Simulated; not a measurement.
**AgI: single-point calculation**

- system: AgI (Fm-3m, 2 atoms in the cell)
- method: DFT PBEsol, scalar-relativistic, plane waves, PAW, no spin polarisation

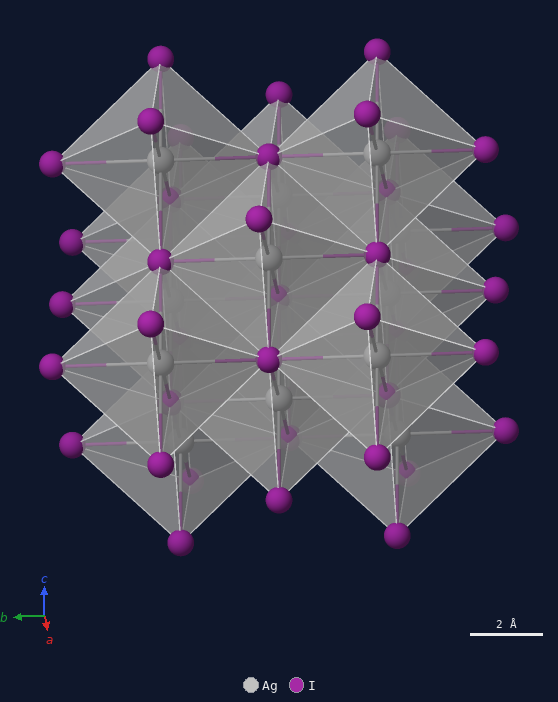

Fig. 1: The structure (polyhedral view of the cell 4 times as large as that of the calculation, set on its symmetry axes, seen at an oblique angle; polyhedra are completed across the faces of the cell). An atom can appear more than once, as a periodic image.

**Results in brief**

```tsv
quantity	value
outcome	converged
space group (tolerance 0.01 Å)	Fm-3m (225)
electrons treated	36
free energy	−14954.7882 eV
Fermi energy	9.444 eV
gap on the k-point mesh	0.55 eV
pressure	−2.44 GPa
largest force (length of the vector)	under 0.001 eV/Å
hardware	1 thread of Arm Neoverse N1, 54 GiB of memory available, shared host
wall time	2.6 s
peak memory	0.3 GiB
```

**The input**
```yaml
crystal:
  lattice:
    - [0.0, 3.0557872328, 3.0557872328]
    - [3.0557872328, 0.0, 3.0557872328]
    - [3.0557872328, 3.0557872328, 0.0]
  atoms:
    - { symbol: Ag, position: [0.0, 0.0, 0.0] }
    - { symbol: I, position: [0.5, 0.5, 0.5] }
basis:
  ecutwfc: 420
kpoints:
  mp_grid: { grid: [6, 6, 6] }
hamiltonian:
  xc: pbesol
scf:
  occupations: { method: gaussian, width: 0.05 }
output:
  forces: true
  stress: true
  eigenvalues: true
```

Command:
```bash
dft run input.yaml --threads 1 --pin off --max-ram 1228MiB --backend cpu --events-out ev --progress --plain --runs-dir out
```

**What the program printed**
```
Engine: dft, aarch64-unknown-linux-gnu
Pseudopotentials: kind: paw
Pseudopotential: Ag, paw, valence charge 19, recommended cutoff 420 eV (normal), Ag.paw
Pseudopotential: I, paw, valence charge 17, recommended cutoff 420 eV (normal), I.paw
Functional definition: PBEsol
  exchange = pbesol_x
  correlation = pbesol_c
Crystal: 2 atoms, lattice volume = 57.069 Å³
Basis set: ecut = 420 eV, 1139 PW (Γ), exchange–correlation on 60×60×60 points (8 copies of the dense FFT grid, shifted against one another)
Bands: 22, of which v1, the nominal top of the filled ones, is band 18 counted from 1 (17 counted from 0)
Symmetry: 48 space group operations
Space group: Fm-3m (ITA 225), of the structure as read, at distance tolerance 3.9e-5 Å
k-points: 16 of 216
Non-local potential: Ag, projectors of the file, l = 0: 3, l = 1: 2, l = 2: 2, l = 3: 1
Non-local potential: I, projectors of the file, l = 0: 2, l = 1: 2, l = 2: 2, l = 3: 2
PAW form: soft (Blöchl's): semilocal exchange-correlation on the pseudo side does not see the compensation charge
PAW frozen core: Ag, regenerated for the run's functional, and the local potential with it (the file was generated under x = pbe(κ = 0.804, μ = 0.2195149727645171), c = pbe(β = 0.06672455060314922))
PAW frozen core: I, regenerated for the run's functional, and the local potential with it (the file was generated under x = pbe(κ = 0.804, μ = 0.2195149727645171), c = pbe(β = 0.06672455060314922))
PAW one-centre angular grid: Ag, 590 points (default); XC on 64 Gauss nodes
PAW one-centre angular grid: I, 590 points (default); XC on 64 Gauss nodes
Initial density: superposition of atomic densities (neutral atoms: chi_scale 0, normalization atom), corrected by the library's trained network
Initial wavefunctions: pseudopotential atomic-orbital guess
Functional: x = pbesol(κ = 0.804, μ = 0.12345679012345678), c = pbesol(β = 0.046)
SCF iter   1: F=—  HF=-14954.793771 eV  |F-HF|=—  |Δ(HF+E_count)|=         —  Δρ=5.24e-3  dr2=1.61e-2  ethr=1.77e-3  ⟨swp⟩=6.1  Hψ=1657  notcnv=0
preconditioner: auto → none  [insulator: Δε(μ)=0.493 eV  Ē_g=9.471 eV  σ=0.050 eV  W_gap=1.00  n_scr=14 (ndim 8)  ℏωp=20.9 eV  f_vac=0.048  D(μ)=0.00/eV (n_scr^D=0)  ε∞_Penn≈5.8]
SCF iter   2: F=—  HF=-14954.788668 eV  |F-HF|=—  |Δ(HF+E_count)|=   5.10e-3  Δρ=2.16e-3  dr2=1.92e-3  ethr=4.48e-5  ⟨swp⟩=2.2  Hψ=815  notcnv=0
SCF iter   3: F=—  HF=-14954.788217 eV  |F-HF|=—  |Δ(HF+E_count)|=   4.51e-4  Δρ=7.52e-4  dr2=2.41e-4  ethr=5.34e-6  ⟨swp⟩=2.1  Hψ=620  notcnv=0
SCF iter   4: F=—  HF=-14954.788198 eV  |F-HF|=—  |Δ(HF+E_count)|=   1.98e-5  Δρ=3.19e-4  dr2=2.90e-5  ethr=6.71e-7  ⟨swp⟩=2.0  Hψ=433  notcnv=0
SCF iter   5: F=—  HF=-14954.788229 eV  |F-HF|=—  |Δ(HF+E_count)|=   3.10e-5  Δρ=3.69e-5  dr2=4.22e-7  ethr=8.07e-8  ⟨swp⟩=2.4  Hψ=519  notcnv=0
SCF iter   6: F=-14954.788229 eV  HF=-14954.788229 eV  |F-HF|=1.03e-9  |Δ(HF+E_count)|=   3.12e-7  Δρ=4.59e-6  dr2=8.08e-9  ethr=2.78e-10  ⟨swp⟩=6.5  Hψ=1528  notcnv=0
SCF 1 converged in 6 iterations: F = -14954.788229 eV  dr2 = 8.08e-9
  greatest PAW one-centre occupation: 1.001 electrons in one spin orbital (limit 2), on the Ag atom at site 0 (counted from 0), in its partial waves of l = 0
SCF converged after 6 iterations
Free energy (F): -14954.788229 eV
Harris-Foulkes:  -14954.788229 eV  (|F-HF|=1.03e-9)
Internal energy: -14954.788229 eV  (E = F + TS)
E sigma→0 (E₀):  -14954.788229 eV
Fermi energy:    9.444041 eV
--- Per-component energies (eV) ---
  E_band       = -693.894505
  E_kinetic    = 716.537539
  E_local      = -4677.371399  (includes V_loc(G=0)·N_el)
  E_nonlocal   = -3.184985
  E_hartree    = 2231.272390
  E_xc         = -308.732746
  E_vxc        = -359.972574  (∫ρ·V_xc dr)
  E_paw        = -8573.907778  (= ΣΔE_a)
  E_vpaw       = -832.453908  (= ΣTr[D̂ρ^β])
  E_aug_tail   = 0.000309  (compensation charges beyond the density's cutoff)
  E_ewald      = -4340.136441
  E_core_change = 0.734881  (= ΣΔE_core)
  E_smearing   = -0.000000  (= −TS)
  E_closure    = 0.000000  (closes the sum)
  Σ components = -14954.788229   (vs F -14954.788229, Δ=0.00e0)
--- Forces (eV/Å), atoms counted from 1 ---
  atom   1  Ag    -0.00000000    -0.00000000     0.00000000
  atom   2  I      0.00000000    -0.00000000     0.00000000
  max |Σ_I F_I| component: 6.35e-29 eV/Å
--- Stress (GPa, compression-positive) ---
       -2.442234       0.000000      -0.000000
        0.000000      -2.442234       0.000000
       -0.000000       0.000000      -2.442234
  P = ⅓ Tr σ = -2.4422 GPa (-24.422 kbar)
--- Band table (eV; the first three rows and the last of 16) ---
  k-point 0: bands = ["-81.3331", "-44.8759", "-44.8759", "-44.8759", "-35.5783", "-35.5783", "-35.5773", "-35.5773", "-35.5773", "-3.8367", "5.9283", "5.9283", "5.9745", "5.9745", "5.9745", "7.8028", "7.8028", "7.8028", "10.0281", "17.2859", "17.2859", "17.2859"]
  k-point 1: bands = ["-81.3331", "-44.8761", "-44.8760", "-44.8760", "-35.5783", "-35.5783", "-35.5772", "-35.5772", "-35.5772", "-3.7026", "5.6290", "5.6290", "5.7058", "6.0234", "6.0234", "6.8195", "8.2039", "8.2039", "11.3655", "15.7325", "16.5249", "16.5249"]
  k-point 2: bands = ["-81.3331", "-44.8764", "-44.8761", "-44.8761", "-35.5782", "-35.5782", "-35.5771", "-35.5770", "-35.5770", "-3.4047", "4.6035", "5.2044", "5.2044", "6.1337", "6.1337", "6.5086", "8.8567", "8.8567", "12.4315", "14.9583", "15.0329", "15.0329"]
  k-point 15: bands = ["-81.3331", "-44.8764", "-44.8763", "-44.8762", "-35.5784", "-35.5781", "-35.5772", "-35.5768", "-35.5767", "-3.1515", "5.1974", "5.2153", "5.5187", "6.2759", "6.3536", "6.4387", "6.6689", "7.1309", "11.3478", "15.2787", "16.1133", "17.0359"]
```

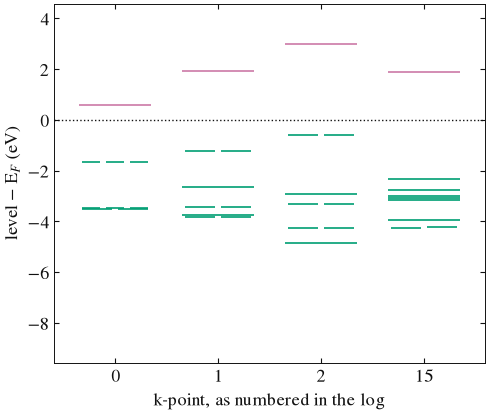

Fig. 2: Kohn–Sham levels near the Fermi level (dotted) at the few k-points that the log prints; levels within 0.02 eV of each other stand side by side. Among these points the highest filled and lowest empty levels are 1.17 eV apart; the gap on the full mesh, 0.55 eV, has an edge at a point that isn't printed.
